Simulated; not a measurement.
# ClGaH2···NH2 (doublet): what the fields show

```yaml
atoms:
  - { symbol: Ga, position_ang: [0.0030, -0.0077, -0.0597] }
  - { symbol: Cl, position_ang: [-0.1057, 0.0092, 2.1521] }
  - { symbol: H, position_ang: [1.4472, 0.0133, -0.6200] }
  - { symbol: H, position_ang: [-1.3759, -0.0399, -0.7647] }
  - { symbol: N, position_ang: [-0.3297, 0.2543, 5.0687] }
  - { symbol: H, position_ang: [-0.2816, -0.7626, 4.8992] }
  - { symbol: H, position_ang: [0.6426, 0.5334, 4.8643] }
```

Not at a stationary point (largest force 0.9 eV/Å).

Computed with an electronic-structure code, UKS r2SCANh-D4/def2-SVP.

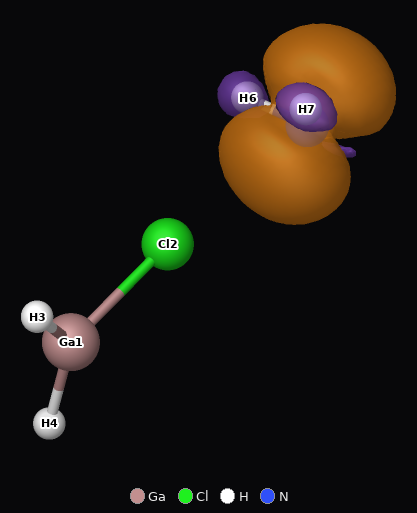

Figure 1. Isosurfaces of the spin density at +0.015 (orange) and −0.015 e/Å³ (purple), seen at an oblique angle.

Question: Which atoms carry the spin?

Answer: The unpaired spin (1 electron) lies mostly on N5 (about 0.9), in electrons by Hirshfeld's partition.

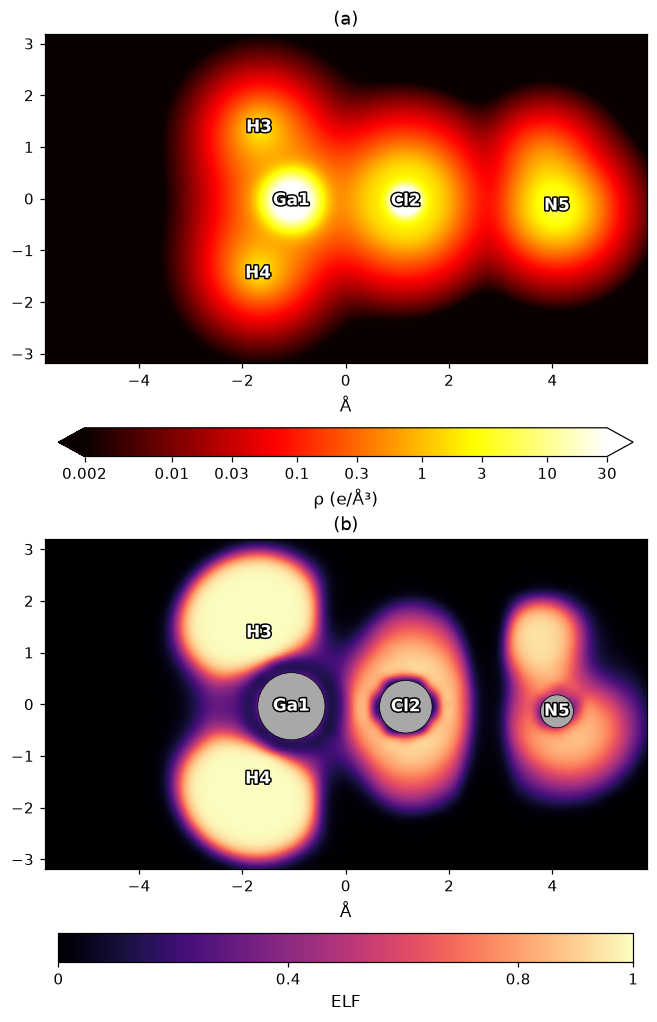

Figure 2. (a) electron density; (b) electron localisation function on the plane of atoms Cl2, Ga1 and H3. Grey discs cover the atomic cores in the ELF map.

Question: Read the bonding off the picture.

Answer:
- Atoms in the plane: Ga, Cl, H and N.
- N5···Cl2 (2.94 Å): the density falls to about 0.09 e/Å³ on the way; the ELF dips to about 0.05 between them.
- Ga–Cl (2.21 Å): ρ is about 0.6 e/Å³ halfway; the ELF peaks at about 0.85 in the valence shell of Cl, 0.9 Å from its nucleus, and is about 0.50 at the midpoint.
- Ga–H (1.55 Å): the density is about 1 e/Å³ at the midpoint; the ELF climbs to about 1 towards the hydrogen.
- The ELF also peaks beside Cl2 and N5, away from the bonds: non-bonding electrons, paired or unpaired.

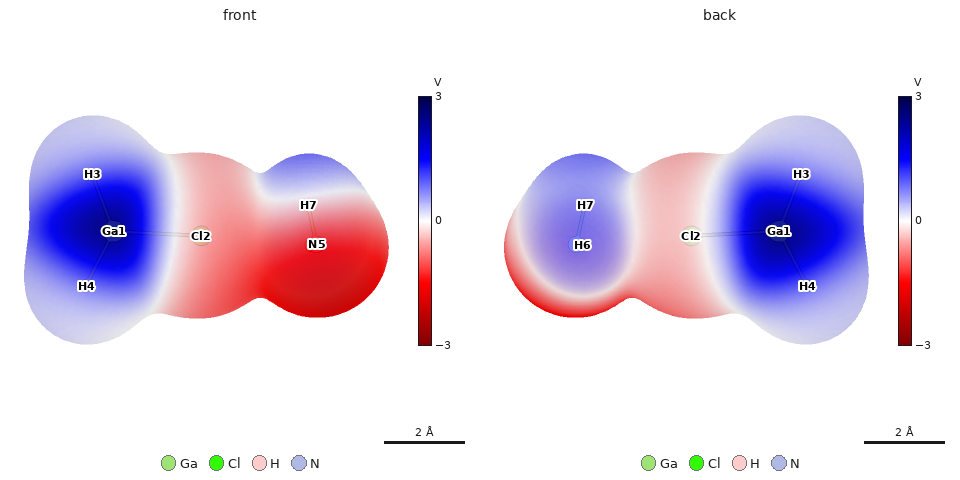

Figure 3. The molecular electrostatic potential painted on the density surface at 0.001 e/bohr³, seen from the front and from behind; the colour scale runs from red (negative) to blue (positive).

Question: Describe the electrostatic potential map.

Answer: The most negative region (about −2.0 V, or −46 kcal/mol for a unit charge) lies over N5, the most positive (about +2.4 V, or +55 kcal/mol for a unit charge) over Ga1. N5 is a likely acceptor of a hydrogen bond.

The r2SCANh-D4/def2-SVP relaxation behind this (7 atoms in its input) took 39 s of wall time on 4 threads of Arm Neoverse V2, with a peak memory of 0.31 GiB. The command was `dft run input.yaml --threads 4 --pin off --max-ram 5120MiB --backend cpu --events-out ev --progress --plain --runs-dir out`. The host was shared, and the program was a development build.
